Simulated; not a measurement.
## C$_{2}$H$_{7}$AlFN: a changed input and its effect

System: C$_{2}$H$_{7}$AlFN.
Method of the first run: RKS PBE-D4/def2-TZVPP.

The geometry comes from this level: PBE0-D4/def2-TZVP. Text and figures count atoms from 1; the logs count them from 0 in places.

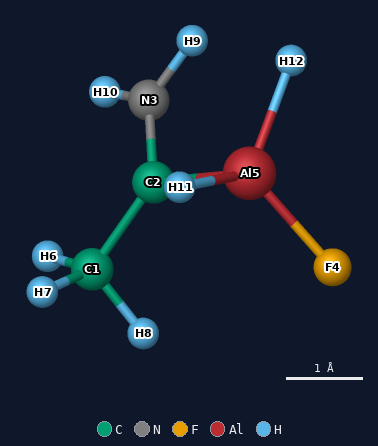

**Figure 1.** The structure as given in the input (ball-and-stick view, seen at a tilt; atoms are numbered from 1 in the order of the input). Sticks mark near contacts. Bond lengths as drawn: Al–C 2.08 Å, Al–F 1.68 Å, Al–H 1.60 to 1.62 Å, C–C 1.47 Å, C–H 1.09 to 1.10 Å, C–N 1.29 Å and H–N 1.02 Å.

**Input, the first run**
```yaml
crystal:
  periodic: [false, false, false]
  atoms:
    - {symbol: C, position_ang: [-1.250649, 0.464293, 0.851557]}
    - {symbol: C, position_ang: [0.045328, 0.084632, 0.260544]}
    - {symbol: N, position_ang: [1.108857, 0.276771, 0.965525]}
    - {symbol: F, position_ang: [-0.245036, 0.397202, -2.661794]}
    - {symbol: Al, position_ang: [0.412806, -0.743770, -1.616327]}
    - {symbol: H, position_ang: [-1.193336, 0.892257, 1.858389]}
    - {symbol: H, position_ang: [-1.900587, -0.415748, 0.859329]}
    - {symbol: H, position_ang: [-1.735561, 1.174009, 0.173856]}
    - {symbol: H, position_ang: [2.005686, 0.034851, 0.550799]}
    - {symbol: H, position_ang: [1.102624, 0.662191, 1.905484]}
    - {symbol: H, position_ang: [-0.304190, -2.174487, -1.622476]}
    - {symbol: H, position_ang: [2.030956, -0.707300, -1.490783]}
basis:
  gaussian: {orbitals: def2-TZVPP}
hamiltonian: {xc: pbe, dispersion: d4}
output: {forces: true, orbitals: {seedname: orbitals}}
```

Launched with:
```bash
dft run in.yaml --threads 4 --pin off --events-out ev --progress --plain --max-ram 10444MiB
```

Hardware: 4 threads of Arm Neoverse V1, 23 GiB of memory available, shared host.

**Output (the first run)**
```
Functional definition: PBE
  parameter kappa = 0.804
  parameter beta = 0.06672455060314922
  exchange = pbe_x(kappa = kappa, mu = beta*pi^2/3)
  correlation = pbe_c(beta = beta)
1353 factors; their error is unknown
mean field evaluation 1: about -12972.7180 eV, gradient 7.8e1 eV
mean field evaluation 2: about -12951.0221 eV, gradient 1.3e2 eV
mean field evaluation 4: about -12984.8268 eV, gradient 8.0e0 eV
mean field evaluation 8: about -12984.9517 eV, gradient 2.5e-1 eV
mean field evaluation 16: about -12984.9292 eV, gradient 9.9e-3 eV
mean field -12984.92922658 eV, -477.1873475758 hartree, gradient 3.3e-5 eV, S^2 0.000000; 0 other end points of the search recorded, 0 dependent functions left out
the calculation of the forces begins
reference -12984.92927647 eV, -477.1873494092 hartree; 24, 24 occupied and 240, 240 virtual orbitals, 1353 factors
Total energy: -12985.14828895 eV, -477.1953979693 hartree
Atom 0 at    -1.250649     0.464293     0.851557 Å, force     0.075680    -0.013643    -0.008978 eV/Å
Atom 1 at     0.045328     0.084632     0.260544 Å, force    -0.382217    -0.139698    -0.377621 eV/Å
Atom 2 at     1.108857     0.276771     0.965525 Å, force     0.200634     0.036330     0.131378 eV/Å
Atom 3 at    -0.245036     0.397202    -2.661794 Å, force    -0.176816     0.303062    -0.291458 eV/Å
Atom 4 at     0.412806    -0.743770    -1.616327 Å, force     0.120685    -0.216105     0.201626 eV/Å
Atom 5 at    -1.193336     0.892257     1.858389 Å, force    -0.004029     0.097953     0.221957 eV/Å
Atom 6 at    -1.900587    -0.415748     0.859329 Å, force    -0.154920    -0.161353    -0.004286 eV/Å
Atom 7 at    -1.735561     1.174009     0.173856 Å, force    -0.123930     0.135221    -0.133792 eV/Å
Atom 8 at     2.005686     0.034851     0.550799 Å, force     0.356941    -0.094259    -0.167416 eV/Å
Atom 9 at     1.102624     0.662191     1.905484 Å, force     0.020158     0.153624     0.399510 eV/Å
Atom 10 at    -0.304190    -2.174487    -1.622476 Å, force    -0.044278    -0.102285     0.009405 eV/Å
Atom 11 at     2.030956    -0.707300    -1.490783 Å, force     0.112092     0.001154     0.019676 eV/Å
Dipole moment:     0.049202     0.424802     1.481167 e Å
```

For the second run the input was changed thus:
```diff
-hamiltonian: {xc: pbe, dispersion: d4}
+hamiltonian: {xc: {name: wB97M-V}}
```

What does this change do to the results?

The total energies belong to different models, so their difference says nothing on which is more stable or more accurate. The largest force goes from 0.555 to 0.296 eV/Å. The HOMO goes from −5.94 to −9.45 eV. The LUMO goes from −2.98 to 0.39 eV. The dipole moment goes from 7.40 to 7.60 D. On the same kind of shared host the second run took about 4.4 times as long.

**Output (the second run)**
```
Functional definition: wB97M-V
  parameter omega = 0.3/bohr
  parameter cx = 0.15
  parameter cx01 = 1.007
  parameter cx10 = 0.259
  parameter css00 = 0.443
  parameter css04 = -1.437
  parameter css10 = -4.535
  parameter css20 = -3.390
  parameter css43 = 4.278
  parameter cos00 = 1.000
  parameter cos10 = 1.358
  parameter cos20 = 2.924
  parameter cos21 = -8.812
  parameter cos60 = -1.390
  parameter cos61 = 9.142
  parameter b = 6.0
  parameter c = 0.01
  gx(w, u) = 1 - cx + cx01*u + cx10*w
  gss(w, u) = css00 + css04*u^4 + css10*w + css20*w^2 + css43*w^4*u^3
  gos(w, u) = cos00 + cos10*w + (cos20 + cos21*u)*w^2 + (cos60 + cos61*u)*w^6
  exchange = spin_sum(e_x_unif_sr(omega)*gx(b97_w, b97_u_x)) + cx*exact_x_sr(omega) + exact_x_lr(omega)
  correlation = spin_sum(e_c_pw_mod_same_spin*gss(b97_w, b97_u_same))
      + integral(e_c_pw_mod_opposite_spin*gos(b97_w_opposite, b97_u_opposite)) + vv10(b, c)
1356 factors; their error is unknown
345 factors; integrals over basis functions are off by at most 1.0e-5 eV
mean field evaluation 1: about -12988.1181 eV, gradient 5.3e1 eV
mean field evaluation 2: about -12989.2237 eV, gradient 5.3e1 eV
mean field evaluation 4: about -12993.2534 eV, gradient 2.0e0 eV
mean field evaluation 8: about -12993.2697 eV, gradient 1.5e-1 eV
mean field evaluation 16: about -12993.2701 eV, gradient 6.2e-4 eV
mean field -12993.27010823 eV, -477.4938693228 hartree, gradient 5.5e-5 eV, S^2 0.000000; 0 other end points of the search recorded, 0 dependent functions left out
the calculation of the forces begins
reference -12993.27016576 eV, -477.4938714367 hartree; 24, 24 occupied and 240, 240 virtual orbitals, 1356 factors
Total energy: -12993.27016576 eV, -477.4938714367 hartree
Atom 0 at    -1.250649     0.464293     0.851557 Å, force    -0.268338     0.070627     0.101973 eV/Å
Atom 1 at     0.045328     0.084632     0.260544 Å, force     0.036891    -0.056669    -0.139422 eV/Å
Atom 2 at     1.108857     0.276771     0.965525 Å, force     0.185597     0.039710     0.137462 eV/Å
Atom 3 at    -0.245036     0.397202    -2.661794 Å, force    -0.035798     0.064976    -0.037695 eV/Å
Atom 4 at     0.412806    -0.743770    -1.616327 Å, force     0.094164    -0.231003    -0.018570 eV/Å
Atom 5 at    -1.193336     0.892257     1.858389 Å, force     0.006195    -0.034608    -0.076473 eV/Å
Atom 6 at    -1.900587    -0.415748     0.859329 Å, force     0.061059     0.067669     0.006490 eV/Å
Atom 7 at    -1.735561     1.174009     0.173856 Å, force     0.049904    -0.052210     0.058905 eV/Å
Atom 8 at     2.005686     0.034851     0.550799 Å, force    -0.053148     0.020132     0.042045 eV/Å
Atom 9 at     1.102624     0.662191     1.905484 Å, force    -0.016382    -0.022286    -0.075078 eV/Å
Atom 10 at    -0.304190    -2.174487    -1.622476 Å, force     0.060327     0.131343     0.000790 eV/Å
Atom 11 at     2.030956    -0.707300    -1.490783 Å, force    -0.120471     0.002318    -0.000425 eV/Å
Dipole moment:     0.055807     0.440734     1.519657 e Å
```

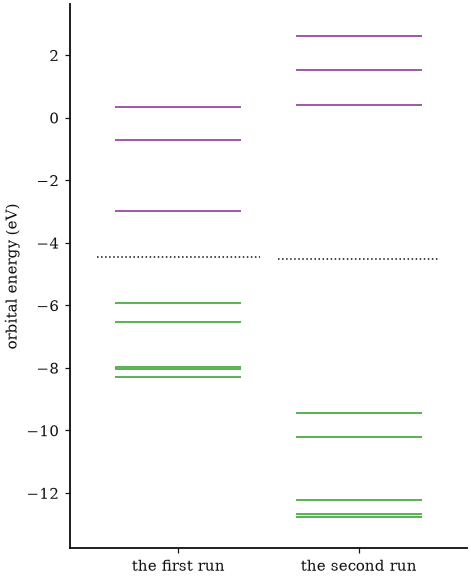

**Figure 2.** The five highest filled and three lowest empty orbital energies of the two runs; the dotted lines part filled from empty levels. The HOMO–LUMO gap is 2.96 eV in the first run and 9.85 eV in the second run.

**The two runs side by side**

| quantity | the first run | the second run |
| --- | --- | --- |
| outcome | converged | converged |
| total energy (hartree) | −477.195398 | −477.493871 |
| HOMO (eV) | −5.94 | −9.45 |
| LUMO (eV) | −2.98 | 0.39 |
| dipole moment (D) | 7.40 | 7.60 |
| largest force (eV/Å) | 0.555 | 0.296 |
| basis functions | 264 | 264 |
| wall time (shared host) | 2.7 s | 12 s |
